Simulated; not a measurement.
# Simulated STM of Co monolayer on Ru(0001), started ferromagnetic

Wanted: filled- and empty-state images of Co monolayer on Ru(0001), started ferromagnetic.

Calculated with an electronic-structure code; plane-wave DFT, PBE, built-in PAW, in the first sound run; inputs show where later runs differ.

### 1. The starting structure

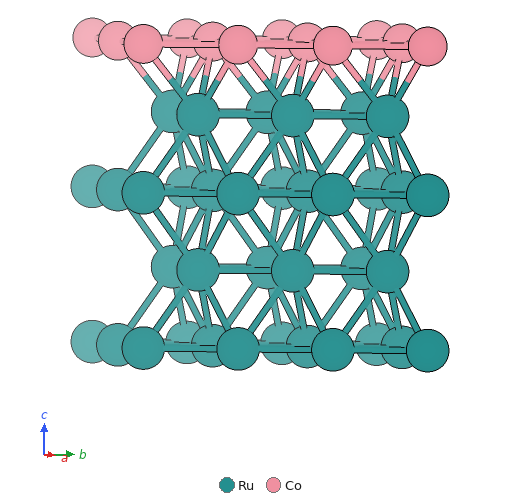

The starting structure, seen from the side, with the c axis up (ruthenium teal, cobalt pink). 1×3×1 cells are drawn. Some periodic images of atoms are drawn too.

The cell holds 10 atoms: 8 Ru and 2 Co. Cell: a = 5.400 Å, b = 2.700 Å, c = 25.378 Å, α = 90.0°, β = 90.0°, γ = 60.0°. Vacuum lies along c.

Coordinates:

```cif
data_structure
_symmetry_space_group_name_H-M 'P 1'
_symmetry_Int_Tables_number 1
_cell_length_a 5.4000
_cell_length_b 2.7000
_cell_length_c 25.3778
_cell_angle_alpha 90.000
_cell_angle_beta 90.000
_cell_angle_gamma 60.000
_cell_volume 320.44
loop_
_atom_site_label
_atom_site_type_symbol
_atom_site_fract_x
_atom_site_fract_y
_atom_site_fract_z
_atom_site_occupancy
Ru1 Ru 0.00000 0.00000 0.33494 1
Ru2 Ru 0.50000 0.00000 0.33494 1
Ru3 Ru 0.33333 0.66667 0.41920 1
Ru4 Ru 0.83333 0.66667 0.41920 1
Ru5 Ru 0.00000 0.00000 0.50346 1
Ru6 Ru 0.50000 0.00000 0.50346 1
Ru7 Ru 0.33333 0.66667 0.58773 1
Ru8 Ru 0.83333 0.66667 0.58773 1
Co9 Co 0.00000 0.00000 0.66506 1
Co10 Co 0.50000 0.00000 0.66506 1
```

### 2. Relaxing the slab

The structure is relaxed first, because levels and dipoles at a surface follow the positions of the outer atoms.

input.yaml reads:

```yaml
crystal:
  lattice:
    - [5.4, 0.0, 0.0]
    - [1.35, 2.3382685902, 0.0]
    - [0.0, 0.0, 25.3778410959]
  atoms:
    - { symbol: Ru, position: [0.0, 0.0, 0.3349378684] }
    - { symbol: Ru, position: [0.5, 0.0, 0.3349378684] }
    - { symbol: Ru, position: [0.33333333, 0.66666667, 0.4192003551] }
    - { symbol: Ru, position: [0.83333333, 0.66666667, 0.4192003551] }
    - { symbol: Ru, position: [0.0, 0.0, 0.5034628419] }
    - { symbol: Ru, position: [0.5, 0.0, 0.5034628419] }
    - { symbol: Ru, position: [0.33333333, 0.66666667, 0.5877253287] }
    - { symbol: Ru, position: [0.83333333, 0.66666667, 0.5877253287] }
    - { symbol: Co, position: [0.0, 0.0, 0.6650621316], spin: 3.0 }
    - { symbol: Co, position: [0.5, 0.0, 0.6650621316], spin: 3.0 }
magnetization:
  spin_polarized: true
kpoints:
  mp_grid: { grid: [6, 12, 1] }
hamiltonian:
  xc: pbe
scf:
  occupations: { method: fermi_dirac, width: 0.1 }
  convergence: { dr2_threshold: 1.0e-08 }
efield:
  axis: 3
  dipole_correction: true
  ramp_position: 0.97
  ramp_width: 0.06
relax:
  f_tol: 0.015
  max_steps: 90
  constraints: [{ sites: [0, 1, 2, 3] }]
output:
  write_potential: true
  write_density: true
  volumetric_format: npy
```

On the command line:

```
$ dft run input.yaml --threads 8 --pin off --max-ram 12288MiB --backend cpu --events-out ev --progress --plain --runs-dir out
```

Numbers of over 12 decimals in the logs are rounded to 6 here.

Log:

```text
Engine: dft, aarch64-unknown-linux-gnu
Pseudopotentials: kind: paw
Pseudopotential: Ru, paw, valence charge 16, recommended cutoff 420 eV (normal), Ru.paw
Pseudopotential: Co, paw, valence charge 17, recommended cutoff 420 eV (normal), Co.paw
Functional definition: PBE
  parameter kappa = 0.804
  parameter beta = 0.066725
  exchange = pbe_x(kappa = kappa, mu = beta*pi^2/3)
  correlation = pbe_c(beta = beta)
Crystal: 10 atoms, lattice volume = 320.437 Å³
Basis set: ecut = 420 eV, 6271 PW (Γ), exchange–correlation on 80×40×360 points (8 copies of the dense FFT grid, shifted against one another)
Bands: 101, of which v1, the nominal top of the filled ones, is band 81 counted from 1 (80 counted from 0)
Symmetry: 4 space group operations
k-points: 25 of 72 (time reversal used)
Non-local potential: Ru, projectors of the file, l = 0: 3, l = 1: 2, l = 2: 2, l = 3: 1
Non-local potential: Co, projectors of the file, l = 0: 3, l = 1: 2, l = 2: 3, l = 3: 1
PAW form: soft (Blöchl's): semilocal exchange-correlation on the pseudo side does not see the compensation charge
PAW one-centre angular grid: Ru, 590 points (default); XC on 64 Gauss nodes
PAW one-centre angular grid: Co, 590 points (default); XC on 64 Gauss nodes
Initial density: superposition of atomic densities (neutral atoms: chi_scale 0, normalization atom)
Starting moments: Σ|m| = 6 μB on 2 of 10 sites
Initial wavefunctions: pseudopotential atomic-orbital guess
Functional: x = pbe(κ = 0.804, μ = 0.219515), c = pbe(β = 0.066725)
SCF iter   1: F=—  HF=-57280.976384 eV  |F-HF|=—  |Δ(HF+E_count)|=         —  Δρ=4.08e-2 (↑3.84e-2 ↓4.08e-2)  dr2=4.21e1  dr2_m=6.52e-1  M=4.861 μB ∫|m|=5.183 μB  β_m=1.00  ethr=3.10e-3  p=-0.000 e·Å  D=-3.12e-7 V/Å  ΔV_dip=0.00 eV  dr2_dipole=1.05e1  V_vac-E_F(+/−)=6.07/6.07 eV  ⟨swp⟩=8.1  Hψ=22225  notcnv=0  defer=18
Mixer restart at iter 1: flushing history
efield: sawtooth ramp at fractional position 0.9700 (set: `efield.ramp_position`, or a place that a band, a saddle search or an elastic batch's reference lends), width 0.0600; the density the first Hamiltonian is built on has a dipole p = -0.000 e·Å; the dipole correction subtracts the counter field D = -3.12e-7 V/Å, which shifts the + side's vacuum level by +0.00 eV against the − side's; the planar-averaged density in the ramp window peaks in size at 9.2e-6 e/Å³
preconditioner: auto → LDOS  [metal: Δε(μ)=0.020 eV  Ē_g=5.638 eV  σ=0.100 eV  W_gap=0.05  n_scr=62 (ndim 8)  ℏωp=18.8 eV  f_vac=0.530  D(μ)=9.90/eV (n_scr^D=54)]
spin=Collinear: LDOS preconditioning applied to the charge; magnetization (m = ρ↑ − ρ↓) channel mixes plain (no charge-response kernel on spin).
SCF iter   2: F=—  HF=-57276.932199 eV  |F-HF|=—  |Δ(HF+E_count)|=    4.04e0  Δρ=1.78e-2 (↑1.64e-2 ↓1.78e-2)  dr2=1.13e1  dr2_m=2.02e-2  M=4.638 μB ∫|m|=5.252 μB  β_m=0.39  ethr=3.10e-3  p=0.003 e·Å  D=1.86e-3 V/Å  ΔV_dip=-0.05 eV  dr2_dipole=3.17e0  V_vac-E_F(+/−)=5.73/5.78 eV  ⟨swp⟩=2.3  Hψ=9637  notcnv=0  defer=78
density mixer auto → msr1: a metal under ldos (density of states about μ 2.23 of a free-electron gas's, 62 screened modes)
SCF iter   3: F=—  HF=-57276.944700 eV  |F-HF|=—  |Δ(HF+E_count)|=   1.25e-2  Δρ=5.64e-3 (↑5.52e-3 ↓5.64e-3)  dr2=4.39e-1  dr2_m=1.51e-2  M=4.352 μB ∫|m|=5.200 μB  β_m=0.49  ethr=3.10e-3  p=0.014 e·Å  D=7.93e-3 V/Å  ΔV_dip=-0.20 eV  dr2_dipole=6.46e-2  V_vac-E_F(+/−)=5.29/5.49 eV  ⟨swp⟩=2.5  Hψ=8136  notcnv=0  defer=77
SCF iter   4: F=—  HF=-57277.357187 eV  |F-HF|=—  |Δ(HF+E_count)|=   4.12e-1  Δρ=5.52e-3 (↑3.09e-3 ↓5.52e-3)  dr2=8.11e-2  dr2_m=4.53e-2  M=4.138 μB ∫|m|=4.965 μB  β_m=0.75  ethr=2.71e-4  p=0.016 e·Å  D=9.12e-3 V/Å  ΔV_dip=-0.23 eV  dr2_dipole=1.59e-2  V_vac-E_F(+/−)=5.04/5.27 eV  ⟨swp⟩=2.3  Hψ=8666  notcnv=0  defer=74
SCF iter   5: F=—  HF=-57277.575198 eV  |F-HF|=—  |Δ(HF+E_count)|=         —  Δρ=1.15e-2 (↑1.01e-2 ↓1.15e-2)  dr2=1.48e-1  dr2_m=3.38e-1  M=3.702 μB ∫|m|=4.471 μB  β_m=0.75  ethr=5.01e-5  p=0.024 e·Å  D=1.38e-2 V/Å  ΔV_dip=-0.35 eV  dr2_dipole=3.57e-2  V_vac-E_F(+/−)=4.83/5.19 eV  ⟨swp⟩=2.3  Hψ=10000  notcnv=0  defer=71
SCF iter   6: F=—  HF=-57277.586868 eV  |F-HF|=—  |Δ(HF+E_count)|=   1.17e-2  Δρ=3.97e-3 (↑3.41e-3 ↓3.97e-3)  dr2=4.17e-2  dr2_m=3.64e-2  M=3.682 μB ∫|m|=4.393 μB  β_m=0.87  ethr=5.01e-5  p=0.026 e·Å  D=1.46e-2 V/Å  ΔV_dip=-0.37 eV  dr2_dipole=8.23e-3  V_vac-E_F(+/−)=4.75/5.12 eV  ⟨swp⟩=2.1  Hψ=7825  notcnv=0  defer=70
SCF iter   7: F=—  HF=-57277.600096 eV  |F-HF|=—  |Δ(HF+E_count)|=   1.32e-2  Δρ=3.42e-3 (↑3.42e-3 ↓9.39e-4)  dr2=5.30e-2  dr2_m=7.71e-3  M=3.654 μB ∫|m|=4.324 μB  β_m=0.68  ethr=2.57e-5  p=0.031 e·Å  D=1.76e-2 V/Å  ΔV_dip=-0.45 eV  dr2_dipole=8.65e-3  V_vac-E_F(+/−)=4.64/5.09 eV  ⟨swp⟩=3.0  Hψ=11255  notcnv=0  defer=71
SCF iter   8: F=—  HF=-57277.588407 eV  |F-HF|=—  |Δ(HF+E_count)|=   1.17e-2  Δρ=4.50e-4 (↑2.57e-4 ↓4.50e-4)  dr2=4.05e-3  dr2_m=1.66e-4  M=3.659 μB ∫|m|=4.309 μB  β_m=0.56  ethr=2.57e-5  p=0.031 e·Å  D=1.74e-2 V/Å  ΔV_dip=-0.44 eV  dr2_dipole=7.53e-4  V_vac-E_F(+/−)=4.64/5.08 eV  ⟨swp⟩=2.4  Hψ=9916  notcnv=0  defer=70
SCF iter   9: F=—  HF=-57277.588021 eV  |F-HF|=—  |Δ(HF+E_count)|=   3.86e-4  Δρ=1.84e-4 (↑1.84e-4 ↓1.28e-4)  dr2=2.07e-4  dr2_m=5.21e-5  M=3.653 μB ∫|m|=4.292 μB  β_m=0.65  ethr=2.50e-6  p=0.031 e·Å  D=1.77e-2 V/Å  ΔV_dip=-0.45 eV  dr2_dipole=4.30e-5  V_vac-E_F(+/−)=4.62/5.07 eV  ⟨swp⟩=3.0  Hψ=8590  notcnv=0  defer=70
SCF iter  10: F=—  HF=-57277.588066 eV  |F-HF|=—  |Δ(HF+E_count)|=   4.50e-5  Δρ=1.01e-4 (↑9.02e-5 ↓1.01e-4)  dr2=7.01e-5  dr2_m=2.43e-5  M=3.650 μB ∫|m|=4.281 μB  β_m=0.66  ethr=1.28e-7  p=0.032 e·Å  D=1.79e-2 V/Å  ΔV_dip=-0.45 eV  dr2_dipole=2.48e-5  V_vac-E_F(+/−)=4.61/5.07 eV  ⟨swp⟩=2.6  Hψ=8389  notcnv=0  defer=70
SCF iter  11: F=—  HF=-57277.588078 eV  |F-HF|=—  |Δ(HF+E_count)|=   1.22e-5  Δρ=2.94e-5 (↑2.72e-5 ↓2.94e-5)  dr2=9.32e-6  dr2_m=1.64e-6  M=3.650 μB ∫|m|=4.278 μB  β_m=0.63  ethr=4.33e-8  p=0.032 e·Å  D=1.80e-2 V/Å  ΔV_dip=-0.46 eV  dr2_dipole=3.11e-6  V_vac-E_F(+/−)=4.61/5.07 eV  ⟨swp⟩=2.1  Hψ=7234  notcnv=0  defer=70
SCF iter  12: F=—  HF=-57277.588079 eV  |F-HF|=—  |Δ(HF+E_count)|=   1.02e-6  Δρ=1.88e-5 (↑1.37e-5 ↓1.88e-5)  dr2=1.94e-6  dr2_m=5.80e-7  M=3.650 μB ∫|m|=4.277 μB  β_m=0.60  ethr=5.75e-9  p=0.032 e·Å  D=1.80e-2 V/Å  ΔV_dip=-0.46 eV  dr2_dipole=3.92e-8  V_vac-E_F(+/−)=4.61/5.07 eV  ⟨swp⟩=3.0  Hψ=9469  notcnv=0  defer=70
[...]
preconditioner: auto → LDOS  [metal: Δε(μ)=0.017 eV  Ē_g=5.108 eV  σ=0.100 eV  W_gap=0.04  n_scr=42 (ndim 8)  ℏωp=18.8 eV  f_vac=0.533  D(μ)=12.10/eV (n_scr^D=76)]
spin=Collinear: LDOS preconditioning applied to the charge; magnetization (m = ρ↑ − ρ↓) channel mixes plain (no charge-response kernel on spin).
SCF iter   2: F=—  HF=-57277.598932 eV  |F-HF|=—  |Δ(HF+E_count)|=   1.02e-5  Δρ=5.34e-5 (↑5.34e-5 ↓4.02e-5)  dr2=4.59e-5  dr2_m=8.48e-7  M=3.693 μB ∫|m|=4.339 μB  β_m=0.33  ethr=7.73e-8  p=0.031 e·Å  D=1.73e-2 V/Å  ΔV_dip=-0.44 eV  dr2_dipole=9.27e-6  V_vac-E_F(+/−)=4.63/5.07 eV  ⟨swp⟩=2.0  Hψ=7350  notcnv=0  defer=72
density mixer auto → msr1: a metal under ldos (density of states about μ 2.45 of a free-electron gas's, 62 screened modes)
SCF iter   3: F=—  HF=-57277.598929 eV  |F-HF|=—  |Δ(HF+E_count)|=   3.31e-6  Δρ=4.30e-5 (↑4.30e-5 ↓3.22e-5)  dr2=1.19e-5  dr2_m=2.28e-6  M=3.694 μB ∫|m|=4.339 μB  β_m=0.66  ethr=2.83e-8  p=0.031 e·Å  D=1.73e-2 V/Å  ΔV_dip=-0.44 eV  dr2_dipole=2.17e-6  V_vac-E_F(+/−)=4.63/5.07 eV  ⟨swp⟩=2.0  Hψ=6748  notcnv=0  defer=72
SCF iter   4: F=—  HF=-57277.598931 eV  |F-HF|=—  |Δ(HF+E_count)|=   2.04e-6  Δρ=2.07e-5 (↑8.72e-6 ↓2.07e-5)  dr2=5.45e-6  dr2_m=3.80e-7  M=3.694 μB ∫|m|=4.340 μB  β_m=0.70  ethr=7.33e-9  p=0.031 e·Å  D=1.73e-2 V/Å  ΔV_dip=-0.44 eV  dr2_dipole=2.23e-6  V_vac-E_F(+/−)=4.63/5.07 eV  ⟨swp⟩=2.1  Hψ=7123  notcnv=0  defer=72
SCF iter   5: F=—  HF=-57277.598932 eV  |F-HF|=—  |Δ(HF+E_count)|=   1.17e-6  Δρ=1.52e-5 (↑1.52e-5 ↓6.29e-6)  dr2=6.88e-7  dr2_m=2.79e-7  M=3.695 μB ∫|m|=4.341 μB  β_m=0.75  ethr=3.37e-9  p=0.031 e·Å  D=1.73e-2 V/Å  ΔV_dip=-0.44 eV  dr2_dipole=1.32e-7  V_vac-E_F(+/−)=4.63/5.07 eV  ⟨swp⟩=2.2  Hψ=9081  notcnv=0  defer=72
SCF iter   6: F=—  HF=-57277.598932 eV  |F-HF|=—  |Δ(HF+E_count)|=   5.24e-8  Δρ=2.68e-6 (↑1.47e-6 ↓2.68e-6)  dr2=3.62e-8  dr2_m=8.61e-9  M=3.695 μB ∫|m|=4.341 μB  β_m=0.70  ethr=4.25e-10  p=0.031 e·Å  D=1.73e-2 V/Å  ΔV_dip=-0.44 eV  dr2_dipole=2.92e-9  V_vac-E_F(+/−)=4.63/5.07 eV  ⟨swp⟩=2.9  Hψ=9394  notcnv=0  defer=72
SCF iter   7: F=—  HF=-57277.598932 eV  |F-HF|=—  |Δ(HF+E_count)|=   7.95e-9  Δρ=1.10e-6 (↑1.10e-6 ↓7.30e-7)  dr2=1.26e-8  dr2_m=1.26e-9  M=3.695 μB ∫|m|=4.341 μB  β_m=0.59  ethr=2.23e-11  p=0.031 e·Å  D=1.73e-2 V/Å  ΔV_dip=-0.44 eV  dr2_dipole=1.75e-9  V_vac-E_F(+/−)=4.63/5.07 eV  ⟨swp⟩=3.1  Hψ=10374  notcnv=0  defer=72
SCF iter   8: F=—  HF=-57277.598932 eV  |F-HF|=—  |Δ(HF+E_count)|=  9.90e-10  Δρ=1.39e-6 (↑5.75e-7 ↓1.39e-6)  dr2=4.49e-8  dr2_m=6.07e-10  M=3.695 μB ∫|m|=4.341 μB  β_m=0.68  ethr=7.77e-12  p=0.031 e·Å  D=1.73e-2 V/Å  ΔV_dip=-0.44 eV  dr2_dipole=1.82e-8  V_vac-E_F(+/−)=4.63/5.07 eV  ⟨swp⟩=2.2  Hψ=7428  notcnv=0  defer=72
SCF iter   9: F=-57277.598932 eV  HF=-57277.598932 eV  |F-HF|=1.25e-8  |Δ(HF+E_count)|=   3.88e-9  Δρ=5.83e-7 (↑1.28e-7 ↓5.83e-7)  dr2=9.21e-9  dr2_m=2.61e-10  M=3.695 μB ∫|m|=4.341 μB  ethr=6.17e-12  p=0.031 e·Å  D=1.73e-2 V/Å  ΔV_dip=-0.44 eV  dr2_dipole=3.95e-9  V_vac-E_F(+/−)=4.63/5.07 eV  ⟨swp⟩=7.0  Hψ=28551  notcnv=0
SCF 4 converged in 9 iterations: F = -57277.598932 eV  dr2 = 9.21e-9
relax step   4: F+E_penalty+E_count = -57277.59893224 eV  Δ(F+E_penalty+E_count) = -1.130e-4 eV  max|allowed force component| = 4.158e-3 eV/Å  Δτ_max = 0.0022 Å  (9 SCF iters, accepted)
NSCF: frozen V_eff on 25 k-points
the band table was solved once a step of the walk had ended and its energy, with any forces and stress, was formed, with the checks that follow a solve (24401 applications of the Hamiltonian). They found nothing against the state; the energy, forces and stress were not computed again (output.eigenvalues in the input reference)
WARN: The output density's exchange-correlation potential varies sharply where the density is thin. Do not read a vacuum level from v_tot or v_xc, or from such a field of the output density. On a cell that repeats whose density bears no net charge and no dipole along the vacuum's axis use v_es (v_loc + v_h of the components); under efield.dipole_correction with no amplitude use v_es + v_field, which holds any externa [...]
SCF converged after 9 iterations
Magnetization: 3.6949 μB (82.8475 up, 79.1525 down)
Absolute magnetization: 4.3428 μB (∫|ρ↑−ρ↓|, with the PAW one-centre terms)
Spin contamination: 0.5608 ħ² per cell (⟨S²⟩ above its minimum at these occupations)
Per-site moments (μB) at R_I (Å): [(0.071215, 1.091587), (0.071215, 1.091587), (0.00955087, 1.091587), (0.00955087, 1.091587), (-0.062787, 1.094324), (-0.062787, 1.094324), (0.149912, 1.043576), (0.149912, 1.043576), (1.715626, 1.043576), (1.715626, 1.043576)]
Free energy (F): -57277.598932 eV
Harris-Foulkes:  -57277.598932 eV  (|F-HF|=1.25e-8)
Internal energy: -57277.205655 eV  (E = F + TS)
E sigma→0 (E₀):  -57277.402294 eV
Entropy (-TS):   -0.393277 eV (-39.328 meV/atom)
Fermi energy:    6.451713 eV
Dipole field:    D = 0.017228 V/Å  (p = 0.030509 e·Å, saw-weighted, corrected)
Work function:   Φ+ = 4.6270 eV   Φ− = 5.0642 eV
Levels:          The Fermi level and band energies are counted from a zero that moves with the ramp; work functions are not
--- Per-component energies (eV) ---
  E_band       = -3494.932418
  E_kinetic    = 5008.706709
  E_local      = -289792.700797  (includes V_loc(G=0)·N_el)
  E_nonlocal   = 3661.996906
  E_hartree    = 141349.283380
  E_xc         = -1834.268445
  E_vxc        = -2312.956343  (∫ρ·V_xc dr)
  E_paw        = -30720.700179  (= ΣΔE_a)
  E_vpaw       = -2758.208907  (= ΣTr[D̂ρ^β])
  E_aug_tail   = -0.001397  (compensation charges beyond the density's cutoff)
  E_efield     = 0.000263  (sawtooth field / dipole correction)
  E_vefield    = -0.344213  (∫n·V_field dr)
  E_ewald      = 115050.477905
  E_smearing   = -0.393277  (= −TS)
  E_closure    = -0.000000  (closes the sum)
  Σ components = -57277.598932   (vs F -57277.598932, Δ=0.00e0)
--- Forces (eV/Å), atoms counted from 1 ---
  atom   1  Ru    -0.00000005     0.00000003     0.50855952
  atom   2  Ru    -0.00000005     0.00000003     0.50855952
  atom   3  Ru     0.00000008    -0.00000004    -0.51051856
  atom   4  Ru     0.00000008    -0.00000004    -0.51051856
  atom   5  Ru    -0.00000006     0.00000003     0.00415824
  atom   6  Ru    -0.00000006     0.00000003     0.00415824
  atom   7  Ru     0.00000014    -0.00000008    -0.00179450
  atom   8  Ru     0.00000014    -0.00000008    -0.00179450
  atom   9  Co    -0.00000011     0.00000006    -0.00038793
  atom  10  Co    -0.00000011     0.00000006    -0.00038793
  max |Σ_I F_I| component: 3.36e-5 eV/Å
--- Band table (eV; the first three rows and the last of 50) ---
  k-point 0 ↑: bands = [... 77 lower, 5.4882, 5.7262, 5.7262, 6.5743, 6.5894, 6.5929, 6.5929, 6.6998, ... 16 higher]
  k-point 1 ↑: bands = [... 77 lower, 5.4941, 5.5515, 5.6734, 6.1538, 6.1641, 6.4027, 6.4551, 6.5465, ... 16 higher]
  k-point 2 ↑: bands = [... 77 lower, 5.2059, 5.2157, 5.3930, 5.7180, 5.7265, 5.7698, 6.0829, 6.4751, ... 16 higher]
  k-point 24 ↓: bands = [... 77 lower, 6.4151, 6.5385, 6.5385, 6.9275, 6.9275, 7.4096, 7.4096, 7.5307, ... 16 higher]
--- Relaxed structure (4 steps of the walk, 4 accepted, 0 SCFs on fresh bases) ---
  F+E_penalty+E_count = -57277.59893224 eV   max|allowed force component| = 4.158e-3 eV/Å
  atoms:
    - { symbol: Ru, position: [0.0, 0.0, 0.334938] }
    - { symbol: Ru, position: [0.5, 0, 0.334938] }
    - { symbol: Ru, position: [0.33333333, 0.666667, 0.419200] }
    - { symbol: Ru, position: [0.833333, 0.666667, 0.419200] }
    - { symbol: Ru, position: [-1.6309040141791378e-9, 1.6309040145225412e-9, 0.504121] }
    - { symbol: Ru, position: [0.500000, 1.6309040145225408e-9, 0.504121] }
    - { symbol: Ru, position: [0.333333, 0.666667, 0.588707] }
    - { symbol: Ru, position: [0.833333, 0.666667, 0.588707] }
    - { symbol: Co, position: [6.735328871493699e-9, -6.73532887036643e-9, 0.667223] }
    - { symbol: Co, position: [0.500000, -6.735328870366429e-9, 0.667223] }
```

Wall time 3.8 min (8 threads of Arm Neoverse N1, shared host); peak memory 2.2 GiB.

Step by step:

| step | energy less that of the first step (eV) | largest force component (eV/Å) |
| --- | --- | --- |
| 1 | 0.0000 | 0.2361 |
| 2 | -0.0082 | 0.1561 |
| 3 | -0.0107 | 0.0380 |
| 4 | -0.0109 | 0.0042 |

Forces are held to the 4 operations that the run works with; a distortion that breaks them can't arise in this run.

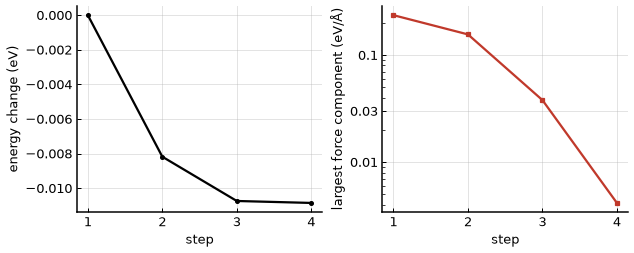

Energy and largest force along the relaxation.

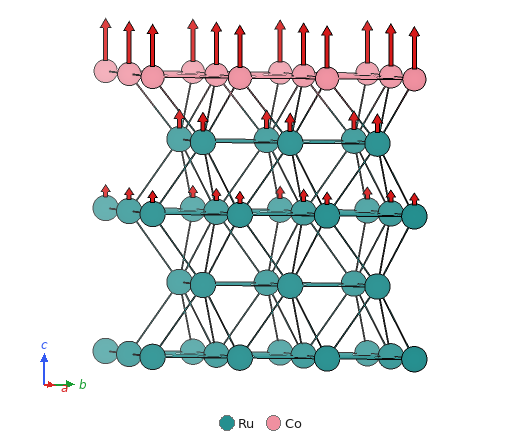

Displacements in the relaxation, exaggerated; the longest in the cell stands for 0.05 Å. 1×3×1 cells are drawn. Some periodic images of atoms are drawn too.

The atoms that moved most (Å):

| atom | dx | dy | dz | length |
| --- | --- | --- | --- | --- |
| Co10 | 0.000 | 0.000 | 0.055 | 0.055 |
| Co9 | 0.000 | 0.000 | 0.055 | 0.055 |
| Ru7 | 0.000 | 0.000 | 0.025 | 0.025 |
| Ru8 | 0.000 | 0.000 | 0.025 | 0.025 |
| Ru5 | 0.000 | 0.000 | 0.017 | 0.017 |
| Ru6 | 0.000 | 0.000 | 0.017 | 0.017 |

This step gave:

```
energy at zero smearing        : -57277.4023 eV
total moment                   : 3.695 μB
work function, upper face      : 4.627 eV
work function, lower face      : 5.064 eV
dipole along the normal        : 0.03051 e·Å
step between the vacuum levels : -0.4372 eV
```

Site moment by atom:

| atom | site moment (μB) |
| --- | --- |
| Ru1 | 0.07 |
| Ru2 | 0.07 |
| Ru3 | 0.01 |
| Ru4 | 0.01 |
| Ru5 | -0.06 |
| Ru6 | -0.06 |
| Ru7 | 0.15 |
| Ru8 | 0.15 |
| Co9 | 1.72 |
| Co10 | 1.72 |

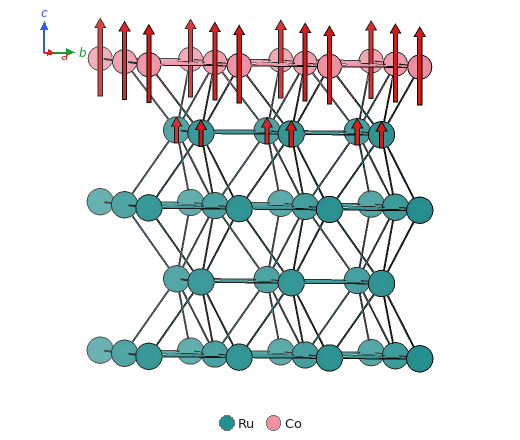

Site moment as arrows, the longest 1.72 μB. Up and down stand for the sign. Arrows give size and sign along the axis of quantisation, drawn up and down the page. Each arrow also spans its atom, so small moments look longer than they are. 1×3×1 cells are drawn. Some periodic images of atoms are drawn too.

The relaxation took 4 steps and lowered the energy by 0.011 eV; the largest force on the free atoms ends at 0.0042 eV/Å.

The work function of the upper face is 4.63 eV.

[end of part 1 of 4]

[Logs are printed without paths, hosts, clocks, repeated set-up lines and the standing remarks that a program may print on its own settings, such as how far it seeks lower states.]

[Hosts, paths, dates, database ids (printed as entryN), source tags and the programs' standing remarks are cut or masked in the printed files.]
